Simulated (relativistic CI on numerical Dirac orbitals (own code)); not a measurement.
```
atom Ti  Z=22  charge=3  electrons=19
nucleus A=48  rms_radius_fm=3.5921
hamiltonian dirac-coulomb  breit=on  qed=on  c_scale=1
orbitals kli  potential=per-configuration
slater_scale 0.8
correlation none
mixing on
configurations
  [Ar] 3d
  [He] 2s2 2p5 3s2 3p6 3d2
end
absorption L2,3 T=300 lorentz=0.4 gauss=0.3
crystal_field Oh 10Dq=16100
```

Command (the task file carries these settings):
```bash
python run_levels.py task.json out
```

Multiplet model: relativistic Dirac–Coulomb–Breit theory, one configuration a step, Slater integrals scaled by 0.8, 300 K, Voigt broadening (Lorentzian 0.4 eV, Gaussian 0.3 eV full widths), computed with a radial Dirac CI code.

The L₂,₃ X-ray absorption spectrum that results, with the strongest transitions as sticks:

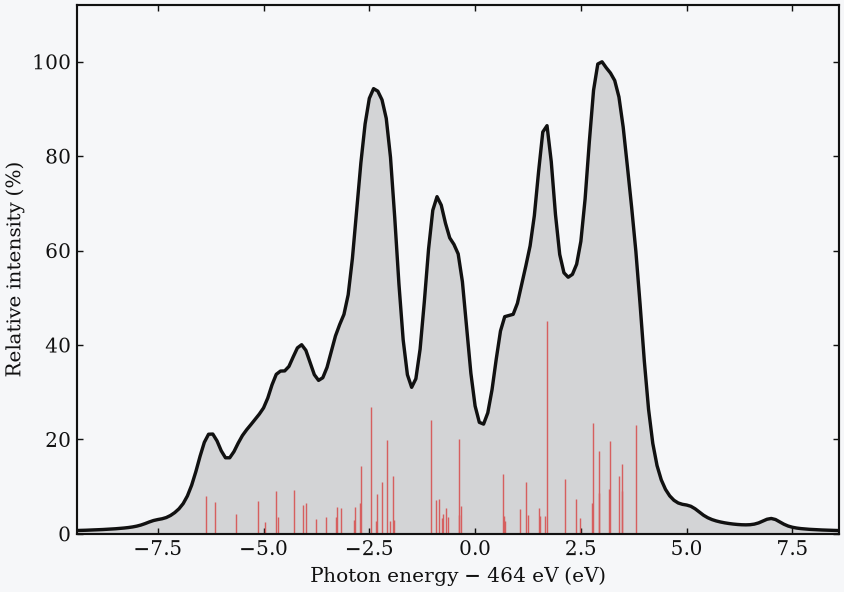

The main maxima lie at 457.8 eV (21), 459.9 eV (40), 461.6 eV (94), 463.1 eV (71), 465.7 eV (86) and 467.0 eV (100), heights in % of the largest; the centroid is at 463.7 eV. The ground state has S = 0.50.

Caveat: free-ion energies, so absolute edge positions are off by a few eV from solids.
